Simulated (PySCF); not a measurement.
# doublet [C3H2N2]+ at 6 levels

Aim: a comparison of 6 runs (UHF/STO-3G, UHF/3-21G, UB3LYP/6-31G*, U-wB97M-V/cc-pVDZ, UB2PLYP/cc-pVDZ, USCS-MP2/cc-pVDZ) of doublet [C3H2N2]+. 

Program for the calculation: PySCF 2.14.0.

1 further run of the same task is left out (set aside as unsound or not needed).

### Step 1. The molecule

The species is [C3H2N2]+ (7 atoms), meant as a doublet with charge +1. As SMILES of the parent species, `N#CCC#N`. The coordinates come from a GFN2-xTB relaxation. That shape belongs to the parent species and isn't relaxed for this state.

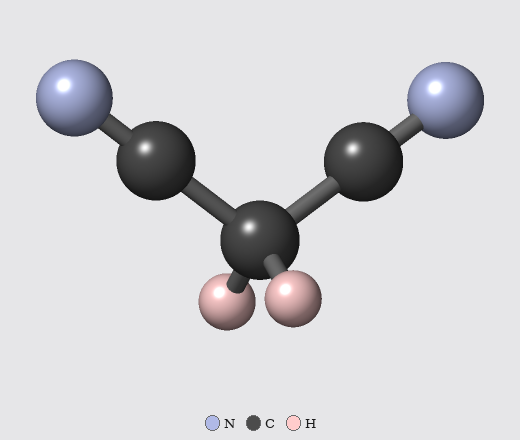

Viewed from a chosen angle; nitrogen light blue, carbon dark grey, hydrogen pink.

### Step 2. A single-point energy at UHF/STO-3G (run 1)

File calc.py:

```python
from pyscf import gto, scf

system = gto.Mole()
system.atom = '''
N     -0.543100    -2.201470     0.601780
C     -0.382360    -1.080850     0.460540
C     -0.174340     0.341150     0.289800
C      0.632360     0.585650    -0.886820
N      1.271200     0.775510    -1.812860
H      0.339450     0.740330     1.171430
H     -1.143210     0.839670     0.176120
'''
system.charge = 1
system.basis = 'sto-3g'
system.verbose = 3
system.max_memory = 1860
system.spin = 1
system.build()

calc0 = scf.UHF(system)
calc0.conv_tol = 1e-10
calc0.kernel()
if not calc0.converged:
    calc0 = calc0.newton().run(calc0.mo_coeff, calc0.mo_occ)

energy = calc0.e_tot
print('Final energy', energy)
```

Run with:

```
OMP_NUM_THREADS=1 python calc.py
```

The log of the run:

```text
converged SCF energy = -220.386432014792  <S^2> = 0.87438745  2S+1 = 2.1207428
Final energy -220.38643201479204
```

It took 0.58 s on 1 thread of Arm Neoverse V2, shared host; peak memory 0.1 GiB.

### Step 3. The energy at UHF/3-21G (run 2)

File run.py:

```python
from pyscf import gto

mol = gto.M(
    atom='''
N   -0.543100  -2.201470   0.601780
C   -0.382360  -1.080850   0.460540
C   -0.174340   0.341150   0.289800
C    0.632360   0.585650  -0.886820
N    1.271200   0.775510  -1.812860
H    0.339450   0.740330   1.171430
H   -1.143210   0.839670   0.176120
''',
    verbose=3,
    basis='3-21g',
    spin=1,
    max_memory=1860,
    charge=1,
)

mf = mol.UHF()
mf.conv_tol = 1e-10
mf.kernel()
if not mf.converged:
    mf = mf.newton().run(mf.mo_coeff, mf.mo_occ)

e_final = mf.e_tot
print('E(%s) = %.9f' % ('HF', e_final))
```

Run with:

```
OMP_NUM_THREADS=1 python run.py
```

The log of the run:

```text
converged SCF energy = -221.93651977232  <S^2> = 0.8691928  2S+1 = 2.1158382
E(HF) = -221.936519772
```

Wall time 0.9 s (1 thread of Arm Neoverse V2, shared host); peak memory 0.12 GiB.

Runs 3 to 5 aren't shown in full; the table further down has their settings and results.

### Step 4. The energy at USCS-MP2/cc-pVDZ (run 6)

File job.py:

```python
from pyscf import gto, scf, mp

system = gto.M(
    atom='''
N     -0.543100    -2.201470     0.601780
C     -0.382360    -1.080850     0.460540
C     -0.174340     0.341150     0.289800
C      0.632360     0.585650    -0.886820
N      1.271200     0.775510    -1.812860
H      0.339450     0.740330     1.171430
H     -1.143210     0.839670     0.176120
''',
    basis='cc-pvdz',
    max_memory=1860,
    charge=1,
    verbose=4,
    spin=1,
)

mf = scf.UHF(system)
mf.conv_tol = 1e-10
mf.kernel()
if not mf.converged:
    mf = mf.newton().run(mf.mo_coeff, mf.mo_occ)

pt = mp.MP2(mf, frozen=5).run()
e_final = mf.e_tot + 1.2 * pt.e_corr_os + pt.e_corr_ss / 3
print('E = %.10f Eh' % e_final)
```

Run with:

```
OMP_NUM_THREADS=1 python job.py
```

The log of the run:

```text
PySCF version 2.14.0

[... 155 lines left out ...]
converged SCF energy = -223.210444728043  <S^2> = 0.86641454  2S+1 = 2.1132104
[... 1 line left out ...]
******** <class 'pyscf.mp.ump2.UMP2'> ********
nocc = (np.int64(12), np.int64(11)), nmo = (75, 75)
frozen orbitals 5
E(UMP2) = -223.856740086612  E_corr = -0.646295358568687
E(SCS-UMP2) = -223.836223141383  E_corr = -0.625778413339748
E_corr(same-spin) = -0.172818481087703
E_corr(oppo-spin) = -0.473476877480984
E = -223.8362231414 Eh
```

Run time: 2.8 s. Hardware: 1 thread of Arm Neoverse V2, shared host; peak memory 0.18 GiB.

### Step 5. All runs side by side

| run | level | integration grid | nlc grid | energy (Eh) | HOMO energy (eV) | LUMO energy (eV) | ⟨S²⟩ | wall time |
| --- | --- | --- | --- | --- | --- | --- | --- | --- |
| 1 | UHF/STO-3G | – | – | -220.386432 | -16.90 | -11.02 | 0.874 | 0.58 s |
| 2 | UHF/3-21G | – | – | -221.936520 | -17.65 | -11.81 | 0.869 | 0.9 s |
| 3 | UB3LYP/6-31G* (spherical functions) | 5 | – | -224.520288 | -16.32 | -14.80 | 0.756 | 36 s |
| 4 | U-wB97M-V/cc-pVDZ | 5 | 1 | -224.460207 | -18.17 | -12.97 | 0.764 | 2.5 min |
| 5 | UB2PLYP/cc-pVDZ | 5 | – | -224.316184 | -16.68 | -13.53 | 0.774 | 43 s |
| 6 | USCS-MP2/cc-pVDZ | – | – | -223.836223 | -17.14 | -11.48 | 0.866 | 2.8 s |

### Step 6. Outcome

```
                                                         quantity          value
                                              run 6: total energy  -223.83622 Eh
run 6: HOMO energy (Hartree–Fock orbitals) (highest over α and β)      -17.14 eV
 run 6: LUMO energy (Hartree–Fock orbitals) (lowest over α and β)      -11.48 eV
               run 6: correlation energy (5 core orbitals frozen)     -625.8 mEh
                         run 6: ⟨S²⟩ of the reference determinant          0.866
```

**Reading.** Totals of different functionals can't be ranked against each other. In run 1 the basis is minimal, so the values are rough. Spin contamination of the reference: run 1 ⟨S²⟩ = 0.87, run 2 ⟨S²⟩ = 0.87, run 6 ⟨S²⟩ = 0.87. All runs together took 3.9 min, the longest 2.5 min.
